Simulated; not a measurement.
# 1T-HfO2 bilayer, AA: gap against applied field, fitted and tested on a withheld row

System: 1T-HfO2 bilayer, AA, 4 O and 2 Hf in the cell. Cell as run: a = 3.241, b = 3.241, c = 24.647 Å, angles 90.0, 90.0, 120.0°, 6 atoms. From the study “1T-HfO2 bilayer (AA) in a perpendicular field”.

Method: plane-wave DFT, PBE-D3(BJ), built-in PAW; response to a field along the normal, atoms held. The program's warnings: xc potential rough in thin density. Semilocal functionals give gaps that are too small, and excitons are not included. Spin-orbit coupling is left out, which matters for the bands of elements this heavy.

The smaller of the gaps on the path and on the k-mesh, counted as 0 under 0.03 eV; in a wide-gap layer a fall can come from a state in the tilted vacuum.

The table, with one value held back:

```csv
applied field (V/Å),gap (eV)
-0.3,4.2673
-0.1,4.5944
0,4.6785
0.1,?
0.5,3.9155
```

**Question.** Fit the rows given and predict the gap at applied field = 0.1 V/Å.

**Law.** A field shifts band edges to first order where they sit on different layers and to second order through mixing, so the gap is fitted as a parabola in the field. In symbols, E_g = c0 + c1 F + c2 F², with gap in eV.

**Fit.** Least squares on 4 rows gives c0 = 4.66937, c1 = 0.278618 and c2 = -3.57045.

```
applied field (V/Å)  computed      fit  computed − fit
               -0.3    4.2673  4.26444         0.00286
               -0.1    4.5944  4.60580        -0.01140
                  0    4.6785  4.66937         0.00913
                0.5    3.9155  3.91607        -0.00057
```

The linear term is 0.279 eV per V/Å and the quadratic one -3.57 eV per (V/Å)².

**Prediction.** At applied field = 0.1 V/Å the law predicts 4.66153 eV. The computed value is 4.5944 eV, 0.06713 below the prediction (1.4 % of it). The row lies between fitted rows, so this is an interpolation.

So the prediction fails: the law follows the fitted rows but not this one.

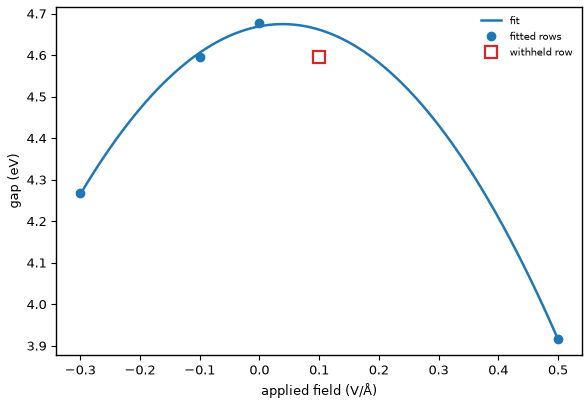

The rows, the fitted law and the withheld row.

Wall times in the study that this comes from, which may hold more runs than are used here (PBE-D3(BJ), HfO2, 6 atoms, k-mesh 18×18×1, cutoff 420 eV), all on 2 threads of Arm Neoverse N1, shared host:

| run | runs | wall time |
| --- | --- | --- |
| SCF, bands and DOS | 2 | 97 s to 1.8 min each |
| SCF and bands | 3 | 71 to 74 s each |

[Logs are printed without paths, hosts, clocks, repeated set-up lines and the standing remarks that a program may print on its own settings, such as how far it seeks lower states.]

[Hosts, paths, dates, database ids (printed as entryN), source tags and the programs' standing remarks are cut or masked in the printed files.]

[Maps of the electrostatic potential energy from the program leave out the sawtooth potential of an applied field or a dipole correction, so their vacuum need not be flat; planar profiles and work functions include it.]
